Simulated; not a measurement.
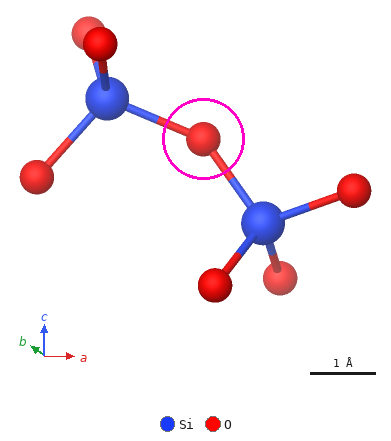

Perfect SiO$_{2}$. Style: ball-and-stick. Shown: the atoms within 3.3 Å of one point, slightly off an axis.

Level of theory: DFT, PBEsol, PAW, plane waves. Set-up: plane-wave cutoff 420 eV; k-point mesh 1 × 1 × 1; mesh shifted by (0.25, 0.25, 0.25); no spin polarisation. Fermi-Dirac smearing of 0.01 eV. The axes drawn are those of the host's conventional cell.

An oxygen atom is taken out (a vacancy) at the ringed place, in charge state 0. The supercell has 72 sites, and the atoms are relaxed at the host's cell.

Q: Predict the relaxed surroundings of the defect.

A: Around the empty O site the host had 2 Si at 1.62 Å; after relaxation the nearest atoms are 2 Si at 1.24 to 1.42 Å. Of the host's atoms, an oxygen atom moves furthest from its site, by 0.58 Å.

The relaxed defect, seen from the same direction:

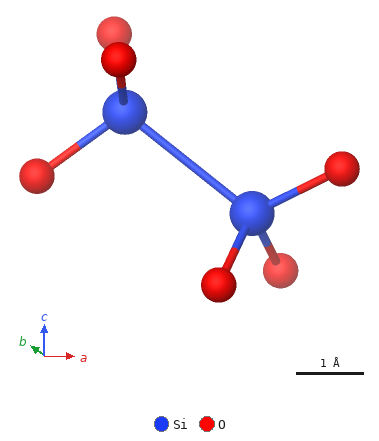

Timing: the PBEsol relaxation behind this (71 atoms in its input) took 12 s (wall time) on one NVIDIA H100 GPU, with 4 threads of AMD EPYC 7R13. The machine was shared, and the program was a development build.
